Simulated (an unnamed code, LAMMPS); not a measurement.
# Glassy 33Al2O3-67P2O5 (mol %) (57 atoms): a short ab initio trajectory, part 2 of 3

How do the atoms of glassy 33Al2O3-67P2O5 (mol %) (57 atoms) move, and what local order do they keep?

unnamed code; Kohn-Sham DFT, PBE, PAW (set soft_2), plane waves.

The cell: 6 Al, 12 P and 39 O. The quench rate of 60 K/ps is orders of magnitude faster than experiment. The starting topology of bonds comes from the classical model. The Brillouin zone is sampled at Γ only, in a cell whose shortest periodic width is 9 Å.

So far. Step 3 (Dynamics started at 900 K): Over the second half of 200 fs the temperature averages 1056 K with swings of 80 K r.m.s. The conserved energy stays within 0.18 meV/atom, peak to peak. From first frame to last O has the largest mean square displacement, 0.59 Å² at the end; the farthest move is 1.53 Å. The mean temperature of 1056 K lies well off the 900 K of the input: without a thermostat, the energy that the start releases heats the cell.

## (4) Distances and neighbours late in the run

The g(r) is a mean over the second half; what follows it is taken at the last frame.

Density 2.42 g/cm³, 13.92 Å³ an atom.

Mean of 14 frames. Pair distribution functions g(r), in bins of 0.2 Å:

```csv
r (Å),total,O-O,O-P,O-Al,P-P,P-Al,Al-Al
1.40,0.81,0.00,2.81,0.00,0.00,0.00,0.00
1.60,2.97,0.00,9.74,1.08,0.00,0.00,0.00
1.80,1.23,0.00,0.58,7.43,0.00,0.00,0.00
2.00,0.34,0.00,0.10,2.17,0.00,0.00,0.00
2.20,0.06,0.09,0.01,0.10,0.00,0.00,0.00
2.40,0.95,1.99,0.02,0.08,0.00,0.00,0.00
2.60,1.58,3.33,0.06,0.06,0.09,0.00,0.00
2.80,0.75,1.29,0.21,0.02,1.07,0.66,0.00
3.00,0.78,0.93,0.34,0.20,1.37,3.52,0.00
3.20,0.86,0.62,0.67,0.44,1.55,5.46,0.00
3.40,0.76,0.69,0.80,0.70,0.24,2.07,0.00
3.60,0.85,0.72,1.09,1.27,0.14,0.29,0.00
3.80,0.96,0.62,1.48,1.44,0.52,0.11,0.00
4.00,1.16,0.64,1.79,2.00,0.59,0.46,0.38
4.20,1.08,0.78,1.32,1.86,0.86,0.30,1.77
4.40,1.01,0.95,1.06,1.23,0.68,0.43,2.98
```

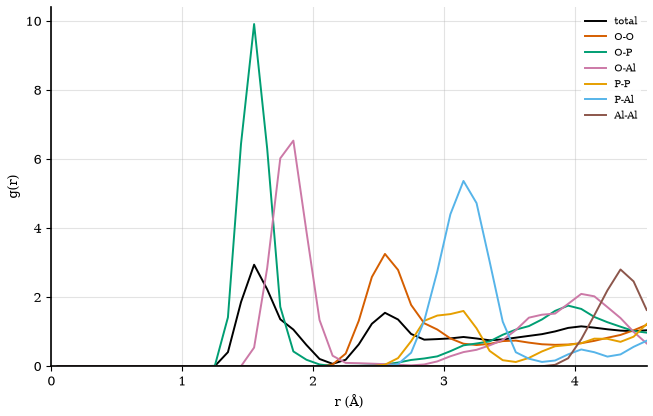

Pair distribution functions, lightly smoothed.

Bonds by pair of elements; cutoffs follow the first minimum of g(r), held within bounds set by covalent radii, and pairs that aren't listed don't count as bonded:

```csv
pair A-B,cutoff (Å),bonds,mean length (Å),spread (Å),shortest (Å),B about A,A about B
O-P,2.11,48,1.57,0.076,1.41,1.23,4
O-Al,2.27,27,1.87,0.092,1.70,0.692,4.5
```

How many atoms have how many bonded neighbours:

```csv
element,mean,1,2,4,5
Al,4.5,0,0,3,3
O,1.92,3,36,0,0
P,4,0,0,12,0
```

Bond angles (no mean is given where the spread exceeds 20°):

```csv
angle,count,mean (°),spread (°)
O-P-O,72,109,8.5
O-Al-O,48,-,-
Al-O-P,27,138,14.3
P-O-P,9,138,15.2
```

Oxygen atoms by the number of network formers (Si, P, Ge, B, Al, As, Ga) bound to them:

```csv
network formers bound to O,O atoms,per cent
0,0,0
1,3,7.7
2,36,92.3
```

Network units: each former by its oxygen neighbours and how many of them bridge to another former:

```csv
former,O neighbours,bridging O,atoms
P,4,3,3
P,4,4,9
Al,4,4,3
Al,5,5,3
```

Bond length by coordination (bonds to H left out):

```csv
element,coordination,atoms,mean bond length (Å)
Al,4,3,1.82
Al,5,3,1.90
O,1,3,1.46
O,2,36,1.69
```

Rings of the network by King's shortest-path rule, up to 12 atoms, one path for each pair of neighbours; H, halogens, alkali and alkaline-earth atoms are left out, and the last column divides by all other atoms, bonded or not:

```csv
ring size (atoms),rings,per network atom
6,2,0.035
8,3,0.053
10,6,0.105
12,9,0.158
```

For some of the pairs, g(r) has its first main peak near 2.6 Å (O-O), 1.6 Å (O-P), 1.8 Å (O-Al) and 3.1 Å (P-Al). Counting bonds as in the table, 50 % of Al atoms have 4 and as many 5, 92 % of O atoms have 2 and all P atoms have 4 bonded neighbours. The O-P-O angle averages 109° with a spread of 8°. 92 % of the oxygens bridge two formers (P and Al) and 8 % are non-bridging. The commonest P unit has 4 oxygens, 4 of them shared with other formers (9 of 12 atoms). Rings of 12 atoms are the most common (45 % of those counted); sizes run from 6 to 12, where the search stops.

## (5) Single point at the last frame

The last frame is solved once more, with the analyses that the dynamics left out.

input.yaml reads:

```yaml
crystal:
  lattice:
    - [9.2584, 0.0, 0.0]
    - [0.0, 9.2584, 0.0]
    - [0.0, 0.0, 9.2584]
  atoms:
    - { symbol: Al, position: [0.41595, 0.34794, 0.09705] }
    - { symbol: Al, position: [0.02472, 0.72396, 0.20302] }
    - { symbol: Al, position: [0.5857, 0.62864, 0.44459] }
    - { symbol: Al, position: [0.15025, 0.59881, 0.65397] }
    - { symbol: Al, position: [0.33419, 0.97773, 0.89177] }
    - { symbol: Al, position: [0.86952, 0.11511, 0.8912] }
    - { symbol: P, position: [0.26885, 0.09297, 0.56929] }
    - { symbol: P, position: [0.99437, 0.78859, 0.88613] }
    - { symbol: P, position: [0.92265, 0.14601, 0.5605] }
    - { symbol: P, position: [0.8132, 0.48331, 0.22799] }
    - { symbol: P, position: [0.60278, 0.09469, 0.11507] }
    - { symbol: P, position: [0.67716, 0.49806, 0.94249] }
    - { symbol: P, position: [0.27415, 0.80659, 0.41849] }
    - { symbol: P, position: [0.39456, 0.61769, 0.88876] }
    - { symbol: P, position: [0.13584, 0.15325, 0.02518] }
    - { symbol: P, position: [0.78201, 0.91765, 0.34714] }
    - { symbol: P, position: [0.32245, 0.40604, 0.43328] }
    - { symbol: P, position: [0.82146, 0.57415, 0.70032] }
    - { symbol: O, position: [0.85911, 0.09644, 0.69952] }
    - { symbol: O, position: [0.33461, 0.35794, 0.2788] }
    - { symbol: O, position: [0.53314, 0.21927, 0.1885] }
    - { symbol: O, position: [0.58022, 0.37643, 0.99327] }
    - { symbol: O, position: [0.9089, 0.01669, 0.43809] }
    - { symbol: O, position: [0.94655, 0.56183, 0.29664] }
    - { symbol: O, position: [0.51199, 0.98897, 0.01584] }
    - { symbol: O, position: [0.3297, 0.53957, 0.7572] }
    - { symbol: O, position: [0.18321, 0.79812, 0.27552] }
    - { symbol: O, position: [0.03122, 0.22403, 0.91422] }
    - { symbol: O, position: [0.17369, 0.98565, 0.98983] }
    - { symbol: O, position: [0.3515, 0.05367, 0.70492] }
    - { symbol: O, position: [0.88733, 0.86061, 0.23139] }
    - { symbol: O, position: [0.69803, 0.8199, 0.44904] }
    - { symbol: O, position: [0.02881, 0.70397, 0.02036] }
    - { symbol: O, position: [0.97691, 0.51687, 0.65869] }
    - { symbol: O, position: [0.74084, 0.14705, 0.03048] }
    - { symbol: O, position: [0.4639, 0.46431, 0.48971] }
    - { symbol: O, position: [0.88634, 0.27568, 0.48998] }
    - { symbol: O, position: [0.79148, 0.56263, 0.05466] }
    - { symbol: O, position: [0.9146, 0.92487, 0.92135] }
    - { symbol: O, position: [0.85249, 0.70317, 0.80542] }
    - { symbol: O, position: [0.35574, 0.54011, 0.02633] }
    - { symbol: O, position: [0.70992, 0.56281, 0.58547] }
    - { symbol: O, position: [0.17641, 0.78409, 0.55088] }
    - { symbol: O, position: [0.66779, 0.54998, 0.2923] }
    - { symbol: O, position: [0.42621, 0.74754, 0.41797] }
    - { symbol: O, position: [0.66005, 0.00602, 0.26393] }
    - { symbol: O, position: [0.10685, 0.76473, 0.77324] }
    - { symbol: O, position: [0.57344, 0.62194, 0.90024] }
    - { symbol: O, position: [0.33031, 0.24234, 0.52437] }
    - { symbol: O, position: [0.80957, 0.32476, 0.20981] }
    - { symbol: O, position: [0.29387, 0.20876, 0.99337] }
    - { symbol: O, position: [0.17932, 0.4655, 0.48933] }
    - { symbol: O, position: [0.37233, 0.77942, 0.87421] }
    - { symbol: O, position: [0.77145, 0.44419, 0.81345] }
    - { symbol: O, position: [0.09785, 0.11453, 0.58806] }
    - { symbol: O, position: [0.0733, 0.14978, 0.17533] }
    - { symbol: O, position: [0.29591, 0.98039, 0.43885] }
kpoints:
  mp_grid: { grid: [1, 1, 1] }
hamiltonian:
  xc: pbe
scf:
  occupations: { method: fixed }
output:
  forces: true
  stress: true
  populations: true
  dos:
    method: { smearing: { sigma: 0.08 } }
    de: 0.1
    projected: { site_lists: { Al: [Al], O: [O], P: [P] } }
  eigenvalues: true
  write_density: true
  write_potential: true
  volumetric_format: npy
```

Launch:

```sh
> dft run input.yaml --threads 4 --pin off --max-ram 8192MiB --backend cpu --events-out ev --progress --plain --runs-dir out
```

Numbers of over 12 decimals in the logs are rounded to 6 here.

The log of the run:

```text
[...]
Crystal: 57 atoms, lattice volume = 793.611 Å³
Basis set: ecut = 420 eV, 15515 PW (Γ), exchange–correlation on 128×128×128 points (8 copies of the dense FFT grid, shifted against one another)
Bands: 213, of which v1, the nominal top of the filled ones, is band 156 counted from 1 (155 counted from 0)
Symmetry: 1 space group operations
[...]
k-points: 1
[...]
SCF iter   1: F=—  HF=-34452.407870 eV  |F-HF|=—  |Δ(HF+E_count)|=         —  Δρ=3.29e-3  dr2=8.69e-2  ethr=1.77e-3  ⟨swp⟩=6.0  Hψ=862  notcnv=0  defer=55
[...]
SCF iter   9: F=-34452.408151 eV  HF=-34452.408151 eV  |F-HF|=1.53e-8  |Δ(HF+E_count)|=   8.77e-8  Δρ=2.87e-6  dr2=5.98e-8  ethr=3.21e-11  ⟨swp⟩=27.0  Hψ=2523  notcnv=0
SCF 1 converged in 9 iterations: F = -34452.408151 eV  dr2 = 5.98e-8
[...]
WARN: The input density's exchange-correlation potential varies sharply where the density is thin. Do not read a vacuum level from v_tot or v_xc, or from such a field of the output density. On a cell that repeats whose density bears no net charge and no dipole along the vacuum's axis use v_es (v_loc + v_h of the components); [...]
SCF converged after 9 iterations
Free energy (F): -34452.408151 eV
[...]
Internal energy: -34452.408151 eV  (E = F + TS)
E sigma→0 (E₀):  -34452.408151 eV
Fermi energy:    3.584298 eV
[...]
--- Forces (eV/Å), atoms counted from 1 ---
  atom   1  Al    -1.42295318    -0.29127301     0.21250557
  atom   2  Al    -1.29453422     0.19561518     1.98661199
  atom   3  Al     0.07341988    -0.25076058    -0.46189860
  atom   4  Al     1.27127353     0.87016106    -0.91994853
  atom   5  Al     1.99579107    -0.69687654     0.95669379
  atom   6  Al     0.62804659    -0.65792177     0.82709223
  atom   7  P     -1.61082494     1.35990822    -1.75821745
  atom   8  P     -1.44590109    -0.11404425    -0.42052819
  atom   9  P      2.01359553    -3.62652683    -2.10594721
  atom  10  P     -1.69662221    -0.75506722     0.67951280
  atom  11  P      2.13938878    -1.89054822    -1.30100383
  atom  12  P      0.04921763    -1.00628434     3.35883004
  atom  13  P     -2.00869724     1.63319390    -0.12370423
  atom  14  P     -0.58807502     1.18438095    -0.28128195
[...]
atom  56  O      0.97094856     0.66086690    -1.23384450
  atom  57  O      0.42458575     1.68766425     0.47776723
  max |Σ_I F_I| component: 7.51e-5 eV/Å
--- Stress (GPa, compression-positive) ---
       -3.511490      -1.327846      -2.727851
       -1.327845      -2.011593      -1.680101
       -2.727846      -1.680105      -0.378264
  P = ⅓ Tr σ = -1.9671 GPa (-19.671 kbar)
--- Band table (eV) ---
[...]
--- Löwdin populations: 57 sites ---
  site symbol       q [e]
     0     Al      1.6463
     1     Al      1.5801
     2     Al      1.6413
[...]
56      O      6.7066
  spilling = 0.016152 (of n_electrons = 312.000000)
```

Run time: 6.9 s. Hardware: 4 threads of Arm Neoverse V1, shared host; peak memory 0.82 GiB; 25 s of CPU time.

The program notes that the exchange-correlation potential is rough where the density is thin.

Read from the output:

```yaml
free_energy: -34452.4082 eV
free_energy_per_atom: -604.4282 eV/atom
scf_cycles: 9
pressure: -1.967 GPa
r_m_s_force_component: 1.243 eV/Å
longest_force: 4.967 eV/Å
fermi_energy: 3.584 eV
spacing_of_highest_filled_and_lowest_empty_level: 2.714 eV
spilling_of_the_projection: 0.01615
```

Neighbours are counted within 2.11 Å (O-P), 2.27 Å (O-Al), the cutoffs taken from the dynamics.

Length of the force by element and coordination:

```csv
element,coordination,atoms,mean length of the force (eV/Å),spread,least,most
Al,all,6,1.62,0.640,0.531,2.38
Al,4,3,1.98,0.529,1.23,2.38
Al,5,3,1.26,0.536,0.531,1.79
O,all,39,1.66,0.719,0.587,3.97
O,1,3,2.54,1.01,1.70,3.97
O,2,36,1.59,0.636,0.587,3.24
P,all,12,2.94,1.10,1.35,4.97
```

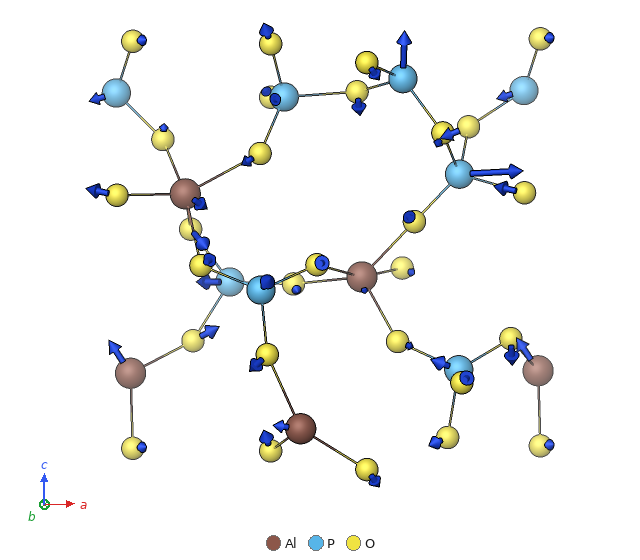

Forces as arrows; the longest in the cell is 4.97 eV/Å. Drawn is a slice 5 Å thick, seen along the normal of the ac plane.

Löwdin charges by element and coordination (they lack the spilled electrons, 0.088 e an atom on average):

```csv
element,coordination,atoms,mean charge (e),spread,least,most
Al,all,6,1.38,0.0297,1.34,1.42
Al,4,3,1.40,0.0207,1.37,1.42
Al,5,3,1.35,0.0081,1.34,1.36
O,all,39,-0.753,0.0313,-0.824,-0.677
O,1,3,-0.750,0.0304,-0.792,-0.721
O,2,36,-0.753,0.0313,-0.824,-0.677
P,all,12,2.18,0.0426,2.09,2.23
```

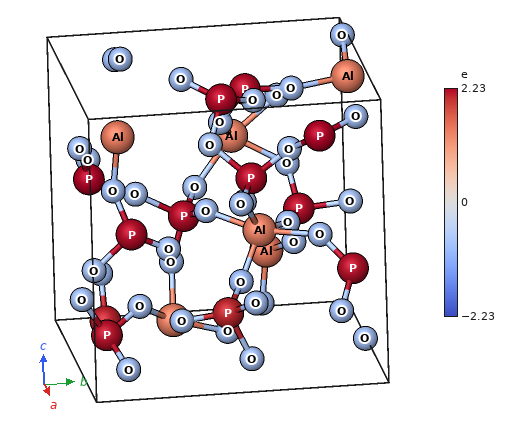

Atoms coloured by Löwdin charge. Bonds to atoms that aren't drawn are left out.

Density of states as counts of states in windows of 1 eV (from the Fermi level), total and the larger projections:

```csv
from (eV),to (eV),total,O p,P p,O s
-10,-9,11.0,7.3,1.4,0.7
-9,-8,16.5,11.3,2.0,1.2
-8,-7,16.0,11.5,2.1,1.1
-7,-6,21.0,15.9,2.3,1.4
-6,-5,22.8,18.9,1.6,1.1
-5,-4,37.5,33.4,1.3,1.1
-4,-3,39.4,36.4,0.9,0.7
-3,-2,36.2,34.3,0.4,0.5
-2,-1,9.2,8.8,0.1,0.1
-1,0,7.4,6.9,0.3,0.1
0,1,0.5,0.4,0.0,0.0
1,2,0.0,0.0,0.0,0.0
2,3,2.0,0.2,0.1,0.4
3,4,2.0,0.4,0.4,0.3
4,5,12.1,2.1,2.7,1.7
```

The curve was stored every 0.10 eV, coarse against its broadening of 0.08 eV, so these counts are rough.

With fixed occupations the program's Fermi level is the highest filled level; weight inside the gap is the broadening of levels at its edges.

Between -25 and -10 eV lie 95 more states.

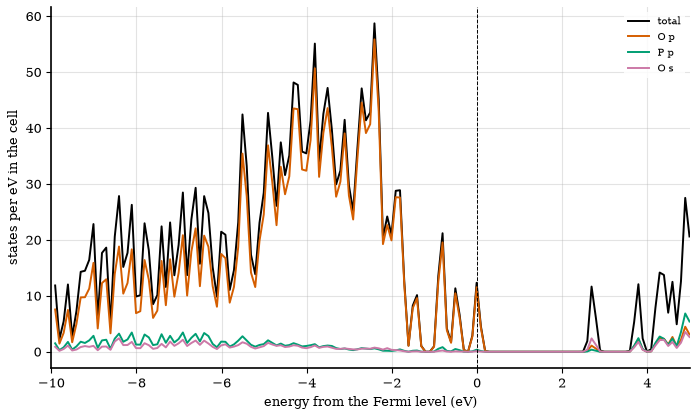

Total and projected density of states, with the broadening of the input.

The levels nearest the highest filled one (over half full), pooled over k-points and spins:

```csv
level less the highest filled one (eV),occupation
-1.78,2
-1.45,2
-0.864,2
-0.811,2
-0.481,2
0,2
2.71,0
3.77,0
4.25,0
4.39,0
4.60,0
4.84,0
```

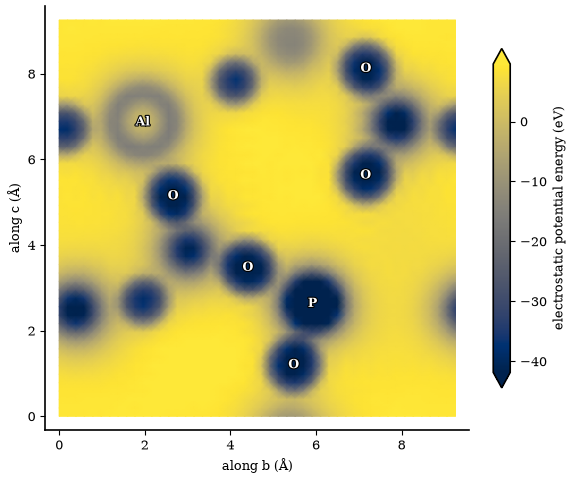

Electrostatic potential energy in the bc plane at fractional x = 0.335, with atoms of Al and P and O within 0.2 Å of it. With pseudopotentials it is smooth inside the atoms' cores, unlike the true potential. The map starts off the cell's origin, so that atoms lie inside it.

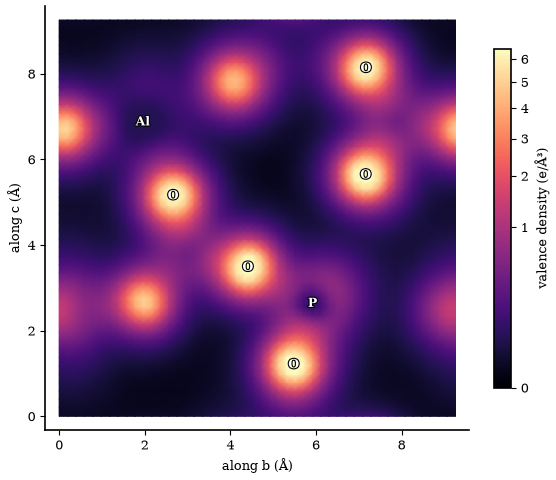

Valence density in the bc plane at fractional x = 0.335, with atoms of Al and P and O within 0.2 Å of it. It is the smooth field of the valence electrons, not physical close to the nuclei. The map starts off the cell's origin, so that atoms lie inside it. The colour scale is stretched toward low values.

Mean Löwdin charges: Al +1.38, O -0.75, P +2.18 e (they miss 1.6 % of the electrons, so they add up to more than the cell's charge).

(Continued in part 3 of 3.)

[Logs are printed without paths, hosts, clocks, repeated set-up lines and the standing remarks that a program may print on its own settings, such as how far it seeks lower states.]

[Hosts, paths, dates, database ids (printed as entryN), source tags and the programs' standing remarks are cut or masked in the printed files.]
